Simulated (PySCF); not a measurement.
**SnH2 (SMILES [H][Sn][H]): wB97X-V/STO-3G**

Aim: the vertical singlet–triplet gap of SnH2 at wB97X-V/STO-3G, from 2 runs. 

The results are computed with PySCF 2.14.0.

10 further runs of the same task are left out: 1 that didn't finish, 9 set aside as unsound or not needed.

### Step 1. The system as given

SnH2 has 3 atoms, charge 0, and is taken as a singlet. As SMILES, `[H][Sn][H]`. The shape comes from GFN2-xTB, which is rough for such elements, and wasn't checked as a minimum.

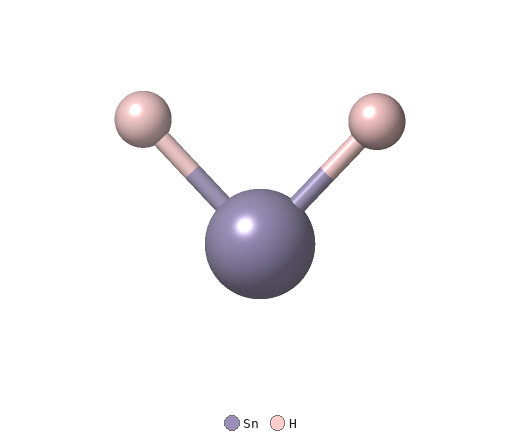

The structure, seen from a chosen angle (tin purple, hydrogen pink).

### Step 2. The energy at wB97X-V/STO-3G

Input file job.py:

```python
# SnH2
from pyscf import gto, dft

mol = gto.M(
    atom=[
    ('Sn', (0.005160, -0.008860, -0.870070)),
    ('H', (1.236480, -0.017770, 0.442810)),
    ('H', (-1.241640, 0.026630, 0.427260)),
],
    verbose=4,
    basis='sto-3g',
    charge=0,
    max_memory=1860,
)

myscf = dft.RKS(mol, xc='wb97x-v')
myscf.grids.level = 5
myscf.conv_tol = 1e-10
myscf.nlcgrids.level = 1
myscf.kernel()
if not myscf.converged:
    myscf = myscf.newton().run(myscf.mo_coeff, myscf.mo_occ)

e_final = myscf.e_tot
print('E(%s) = %.9f' % ('WB97X-V', e_final))
```

Command:

```console
$ OMP_NUM_THREADS=1 python job.py
```

Output:

```text
PySCF version 2.14.0

[INPUT] num. atoms = 3
[INPUT] num. electrons = 52
[INPUT] charge = 0
[INPUT] spin (= nelec alpha-beta = 2S) = 0
[INPUT] symmetry False subgroup None
[INPUT] Mole.unit = angstrom
[INPUT] Symbol           X                Y                Z      unit          X                Y                Z       unit  Magmom
[INPUT]  1 Sn     0.005160000000  -0.008860000000  -0.870070000000 AA    0.009750986803  -0.016742973464  -1.644194009200 Bohr   0.0
[INPUT]  2 H      1.236480000000  -0.017770000000   0.442810000000 AA    2.336608558502  -0.033580433234   0.836789625219 Bohr   0.0
[INPUT]  3 H     -1.241640000000   0.026630000000   0.427260000000 AA   -2.346359545305   0.050323406697   0.807404383982 Bohr   0.0

nuclear repulsion = 29.6151460569868
number of shells = 13
number of NR pGTOs = 87
number of NR cGTOs = 29
basis = sto-3g
ecp = {}

[... 60 lines left out ...]
converged SCF energy = -5966.14061131489
E(WB97X-V) = -5966.140611315
```

It took 5.7 s on 1 thread of AMD EPYC 9R45 (Zen 5), shared host; peak memory 0.22 GiB.

### Step 3. The triplet, same level

Input file input.py:

```python
from pyscf import gto, dft

mol = gto.M(
    atom='''
Sn       0.005160      -0.008860      -0.870070
H        1.236480      -0.017770       0.442810
H       -1.241640       0.026630       0.427260
''',
    verbose=3,
    charge=0,
    spin=2,
    max_memory=1860,
    basis='sto-3g',
)

mf = dft.UKS(mol, xc='wb97x-v')
mf.nlcgrids.level = 1
mf.grids.level = 5
mf.conv_tol = 1e-10
mf.kernel()
if not mf.converged:
    mf = mf.newton().run(mf.mo_coeff, mf.mo_occ)

e_tot = mf.e_tot
print('Final energy', e_tot)
```

Command:

```console
$ OMP_NUM_THREADS=1 python input.py
```

Output:

```text
WARN: HOMO -0.368683956403045 >= LUMO -0.504551530176278

converged SCF energy = -5966.08830095426  <S^2> = 2.0004569  2S+1 = 3.0003046
Final energy -5966.088300954256
```

Run time: 6.9 s. Hardware: 1 thread of AMD EPYC 9R45 (Zen 5), shared host; peak memory 0.22 GiB.

### Step 4. Outcome

At wB97X-V/STO-3G:

| quantity | value |
| --- | --- |
| singlet: total energy | -5966.14061 Eh |
| singlet: dipole moment | 0.11 D |
| singlet: HOMO energy | -5.28 eV |
| singlet: LUMO energy | 2.95 eV |
| singlet: HOMO–LUMO gap | 8.23 eV |
| triplet: total energy | -5966.08830 Eh |
| triplet: dipole moment | 1.87 D |
| triplet: HOMO energy (highest over α and β) | -4.00 eV |
| triplet: LUMO energy (lowest over α and β) | 1.22 eV |
| triplet: ⟨S²⟩ | 2.000 |
| vertical energy of the triplet above the singlet | 1.423 eV |

In words: At this shape the triplet lies 1.42 eV (33 kcal/mol) above the singlet. In a minimal basis such a difference can be off by several eV, whatever the method. Mulliken charges (singlet) run from -0.20 on H2 to +0.39 on Sn1. Relativity is left out (singlet) although the molecule holds a heavy atom. Relativity is left out (triplet) although the molecule holds a heavy atom.
